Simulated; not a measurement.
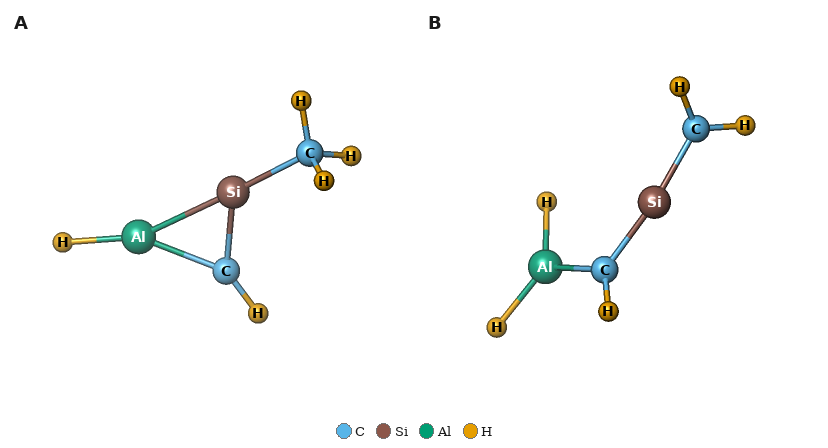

2 stationary structures of one formula. Geometries: PBE-D4/def2-SVP. Electronic energies: PBE-D4/def2-SVP, without zero-point energy. No frequency run is at hand to confirm each as a minimum. Each is one conformer, not always the lowest.

Rank them by energy, lowest first.

Answer. A is lowest; B lies 31.5 kcal/mol above it.

Of two timed runs behind this (inputs of 9 atoms), the shorter took 20 s of wall time and the longer 34 s, on 2 threads of Arm Neoverse V2. The hosts were shared with other jobs. The program was a development build.
